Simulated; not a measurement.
## GaN2H5Cl: nudged elastic band (part 2 of 2)

GaN2H5Cl, multiplicity 2; UKS PBE/def2-SVP. One setting was made poor on purpose. It belongs to a series of runs on one base structure; here: band between the two ends.

Geometry of the input (Å):
```
Ga 0.0090  0.2612  0.8293
H  -0.0697  1.6368  1.5703
N  1.3019  0.1240  -0.6355
H  1.4764  -0.8032  -1.0469
H  1.3540  0.8346  -1.3778
N  -1.3328  -0.0629  -0.5619
H  -1.5258  0.6348  -1.2930
H  -1.3922  -1.0040  -0.9748
Cl 0.1792  -1.6213  1.9504
```

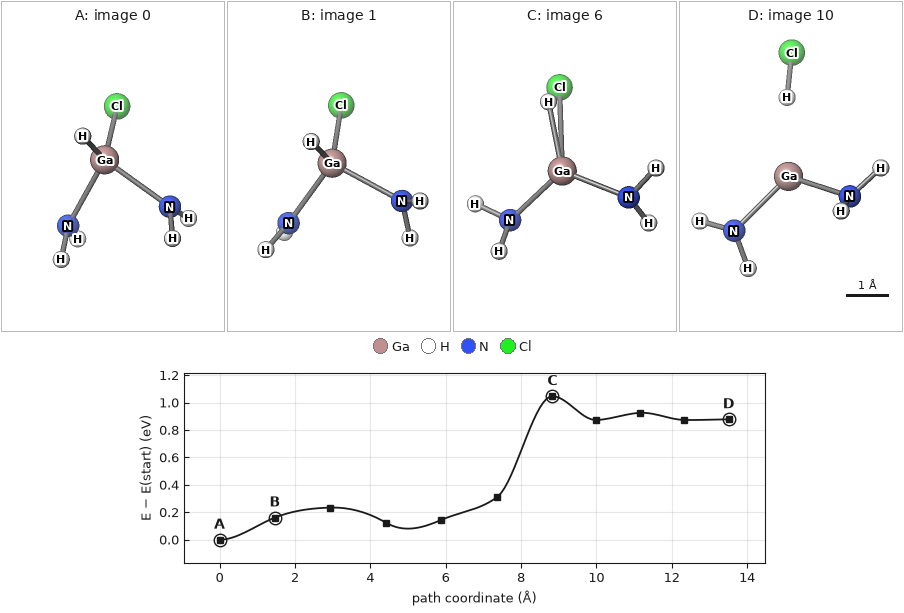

*Images of the last band (counted from 0; ball-and-stick, seen at a tilt) above the energy along the path; the line is a cubic interpolation that uses the forces.*

The highest image is number 6, 1.047 eV above the start and 0.169 eV above the end (the climbing image); the end lies 0.878 eV above the start. A further maximum stands at image 2, 0.235 eV from the start, so the path isn't one elementary step. A further maximum stands at image 8, 0.926 eV from the start, so the path isn't one elementary step. The path is 13.52 Å long. The band converged in 30 iterations.

```
Total energy: -67932.32230521 eV, -2496.4667985346 hartree
Atom 0 at    -0.056988     0.318935    -0.080868 Å, force    -0.000151     0.000244    -0.000154 eV/Å
Atom 1 at    -0.040105     1.002853     1.511496 Å, force    -0.000053    -0.000060    -0.000072 eV/Å
Atom 2 at     1.570783    -0.197162    -0.793487 Å, force     0.000339    -0.000239     0.000483 eV/Å
Atom 3 at     1.767342     0.100967    -1.755555 Å, force    -0.000275     0.000203    -0.000086 eV/Å
Atom 4 at     2.401521    -0.035924    -0.214726 Å, force    -0.000004    -0.000055    -0.000230 eV/Å
Atom 5 at    -1.613846    -0.084178    -0.996441 Å, force     0.000109    -0.000334     0.000122 eV/Å
Atom 6 at    -1.711243    -1.077490    -1.241776 Å, force    -0.000073     0.000111    -0.000125 eV/Å
Atom 7 at    -2.483158     0.218447    -0.544207 Å, force     0.000088     0.000122    -0.000016 eV/Å
Atom 8 at     0.165697    -0.246450     2.575563 Å, force     0.000021     0.000008     0.000077 eV/Å
Dipole moment:     0.016034     0.112971    -0.406719 e Å
this run last wrote the band of iteration 30 to [file]
```

## The last band as extended XYZ (Å, eV, eV/Å)
```
9
Properties=species:S:1:pos:R:3:forces:R:3 image=0 energy=-67933.36926
Ga    0.0090    0.2612    0.8293   -0.0033  -0.0152   0.0059
H    -0.0697    1.6368    1.5703   -0.0007  -0.0013  -0.0075
N     1.3019    0.1240   -0.6355    0.0022   0.0077  -0.0045
H     1.4764   -0.8032   -1.0469   -0.0006  -0.0027   0.0037
H     1.3540    0.8346   -1.3778    0.0003   0.0007   0.0009
N    -1.3328   -0.0629   -0.5619    0.0068   0.0057   0.0052
H    -1.5258    0.6348   -1.2930   -0.0032   0.0039  -0.0041
H    -1.3922   -1.0040   -0.9748    0.0011  -0.0040   0.0076
Cl    0.1792   -1.6213    1.9504   -0.0027   0.0051  -0.0072
9
Properties=species:S:1:pos:R:3:forces:R:3 image=1 energy=-67933.20709
Ga   -0.0021    0.1699    0.6225   -0.0011   0.0111   0.0241
H    -0.1394    1.6217    1.2245   -0.0063   0.0030   0.0355
N     1.4220    0.0363   -0.6655   -0.0108   0.0103   0.0094
H     1.9249   -0.8339   -0.8757   -0.0297  -0.0061  -0.0315
H     1.7943    0.8163   -1.2185   -0.0178   0.0034  -0.0101
N    -1.5354   -0.1703   -0.5404    0.0088   0.0042   0.0068
H    -2.2899    0.5264   -0.6031    0.0188   0.0522  -0.0430
H    -1.4164   -0.6137   -1.4605    0.0289  -0.0679   0.0082
Cl    0.2419   -1.5528    1.9766    0.0092  -0.0103   0.0007
9
Properties=species:S:1:pos:R:3:forces:R:3 image=2 energy=-67933.13470
Ga    0.0125    0.0062    0.3383    0.0004  -0.0010   0.0007
H    -0.0929    1.5180    0.9045   -0.0014  -0.0013   0.0012
N     1.5475   -0.0120   -0.7926    0.0001   0.0004   0.0004
H     2.2913   -0.6842   -0.5664   -0.0008   0.0008  -0.0021
H     1.9778    0.8814   -1.0600   -0.0007   0.0014   0.0011
N    -1.6377   -0.2297   -0.6234    0.0004  -0.0013   0.0004
H    -2.5089   -0.1556   -0.0817   -0.0012   0.0100  -0.0019
H    -1.7735    0.2370   -1.5303    0.0013  -0.0075   0.0005
Cl    0.1840   -1.5611    1.8716    0.0018  -0.0015  -0.0002
9
Properties=species:S:1:pos:R:3:forces:R:3 image=3 energy=-67933.24483
Ga    0.0204    0.2874    0.6851    0.0008   0.0518   0.0567
H     0.0434    1.6490    1.4537    0.0188   0.0379   0.0646
N     1.4274    0.0667   -0.6358   -0.0182   0.0047   0.0277
H     1.8097   -0.8593   -0.8639   -0.0918  -0.0234  -0.0581
H     1.6892    0.7553   -1.3516   -0.0343  -0.0303  -0.0422
N    -1.4867    0.0823   -0.5607    0.0283   0.0377   0.0114
H    -2.0158   -0.7996   -0.5257    0.0924  -0.1188  -0.0862
H    -1.4989    0.4496   -1.5214    0.0306   0.0208   0.0113
Cl    0.0113   -1.6315    1.7804   -0.0265   0.0197   0.0148
9
Properties=species:S:1:pos:R:3:forces:R:3 image=4 energy=-67933.22424
Ga   -0.0011    0.2616    0.6423    0.0029   0.0046   0.0275
H    -0.0308    1.7522    1.1431    0.0066   0.0042   0.0220
N     1.4884   -0.0289   -0.5906   -0.0074   0.0048   0.0084
H     1.4107   -0.6509   -1.4050   -0.0197  -0.0742   0.0299
H     2.1576    0.7216   -0.8054   -0.0352   0.0720  -0.0568
N    -1.4082   -0.1438   -0.6177    0.0094  -0.0002   0.0201
H    -1.6497   -1.0906   -0.9339    0.0125   0.0035   0.0022
H    -1.9907    0.5550   -1.0923    0.0388   0.0170  -0.0470
Cl    0.0239   -1.3762    2.1195   -0.0080  -0.0317  -0.0063
9
Properties=species:S:1:pos:R:3:forces:R:3 image=5 energy=-67933.05963
Ga   -0.0290    0.2265    0.3757    0.0065  -0.0191   0.0952
H    -0.1142    1.7232    0.9095   -0.0196   0.1556  -0.1294
N     1.5564   -0.0562   -0.6812   -0.0017   0.0251   0.0295
H     1.5879    0.0645   -1.7014   -0.0317  -0.0151   0.0176
H     2.4925    0.0725   -0.2788    0.0193   0.0174  -0.0046
N    -1.4998   -0.1746   -0.7977    0.0272  -0.0171   0.0364
H    -1.7557   -1.1628   -0.9276   -0.0080  -0.0169   0.0625
H    -2.3707    0.3474   -0.6324    0.0254   0.0322  -0.0280
Cl    0.1325   -1.0405    2.1938   -0.0174  -0.1621  -0.0792
9
Properties=species:S:1:pos:R:3:forces:R:3 image=6 energy=-67932.32226
Ga   -0.0570    0.3189   -0.0809   -0.0002   0.0002  -0.0002
H    -0.0401    1.0029    1.5115   -0.0001  -0.0001  -0.0001
N     1.5708   -0.1972   -0.7935    0.0003  -0.0002   0.0005
H     1.7673    0.1010   -1.7556   -0.0003   0.0002  -0.0001
H     2.4015   -0.0359   -0.2147    0.0000  -0.0001  -0.0002
N    -1.6138   -0.0842   -0.9964    0.0001  -0.0003   0.0001
H    -1.7112   -1.0775   -1.2418   -0.0001   0.0001  -0.0001
H    -2.4832    0.2184   -0.5442    0.0001   0.0001   0.0000
Cl    0.1657   -0.2465    2.5756    0.0000   0.0000   0.0001
9
Properties=species:S:1:pos:R:3:forces:R:3 image=7 energy=-67932.49568
Ga   -0.0546    0.3371   -0.1575   -0.0069   0.0046   0.0050
H    -0.0204    0.5390    2.0469    0.0002   0.0054  -0.0084
N     1.5503   -0.1883   -0.9544    0.0025  -0.0170   0.0024
H     1.6838    0.1101   -1.9293    0.0004   0.0073  -0.0045
H     2.4152   -0.0021   -0.4351    0.0052   0.0041   0.0021
N    -1.5796   -0.0478   -1.1752   -0.0026   0.0024  -0.0001
H    -1.6625   -1.0335   -1.4604    0.0015  -0.0019  -0.0002
H    -2.4780    0.2383   -0.7689   -0.0019  -0.0006  -0.0004
Cl    0.1459    0.0472    3.2940    0.0015  -0.0044   0.0043
9
Properties=species:S:1:pos:R:3:forces:R:3 image=8 energy=-67932.44354
Ga   -0.0008   -0.1796   -0.1250    0.0004   0.0056   0.0036
H    -0.0269   -0.0230    2.0848    0.0038   0.0106   0.0110
N     1.6034   -0.0171   -0.9991    0.0070  -0.0004  -0.0047
H     1.6604    0.2603   -1.9835   -0.0045  -0.0013   0.0006
H     2.4985    0.0866   -0.5175    0.0000  -0.0050   0.0026
N    -1.5479   -0.1565   -1.2341   -0.0014   0.0024  -0.0047
H    -2.0834   -1.0354   -1.1580    0.0045  -0.0031  -0.0043
H    -2.2072    0.5813   -0.9411   -0.0055  -0.0012   0.0081
Cl    0.1041    0.4834    3.3334   -0.0043  -0.0075  -0.0121
9
Properties=species:S:1:pos:R:3:forces:R:3 image=9 energy=-67932.49550
Ga    0.0085   -0.3812   -0.1142   -0.0007  -0.0031  -0.0044
H     0.0823   -0.2821    2.0770    0.0047   0.0257   0.0289
N     1.4903    0.3449   -0.9915   -0.0142   0.0025  -0.0075
H     1.6647   -0.0223   -1.9363    0.0062   0.0000  -0.0006
H     2.3791    0.3571   -0.4794    0.0082  -0.0037   0.0074
N    -1.5680   -0.3449   -1.1257    0.0214   0.0003   0.0023
H    -2.4031   -0.7371   -0.6759   -0.0095   0.0060  -0.0020
H    -1.8105    0.5871   -1.4895   -0.0140  -0.0048   0.0005
Cl    0.1567    0.4785    3.1956   -0.0021  -0.0229  -0.0247
9
Properties=species:S:1:pos:R:3:forces:R:3 image=10 energy=-67932.49113
Ga    0.0150    0.0897   -0.0991    0.0057   0.0061   0.0092
H     0.0495    0.1060    2.1255    0.0054   0.0017   0.0190
N     1.5193    0.3142   -1.1904   -0.0032  -0.0132   0.0089
H     1.7033   -0.4698   -1.8315    0.0020   0.0028  -0.0046
H     2.3989    0.5475   -0.7149   -0.0069   0.0034  -0.0021
N    -1.5522   -0.3358   -1.0262    0.0001   0.0036  -0.0067
H    -2.4006   -0.4731   -0.4651    0.0048   0.0016   0.0010
H    -1.7805    0.2973   -1.8047   -0.0050  -0.0046  -0.0018
Cl    0.0473   -0.0760    3.4664   -0.0030  -0.0015  -0.0227
```

## Results in brief

- outcome: converged
- highest image above the start: 1.047 eV
- highest image above the end: 0.169 eV
- wall time: 9.9 min (CPU time 37 min)
- peak memory: 0.27 GiB

## Notes

A deliberately poor setting: spring. Whether the highest image is a saddle point, and of what order, was not checked.

Hardware: 4 threads of Arm Neoverse V1. The host was shared, and the program was a development build.
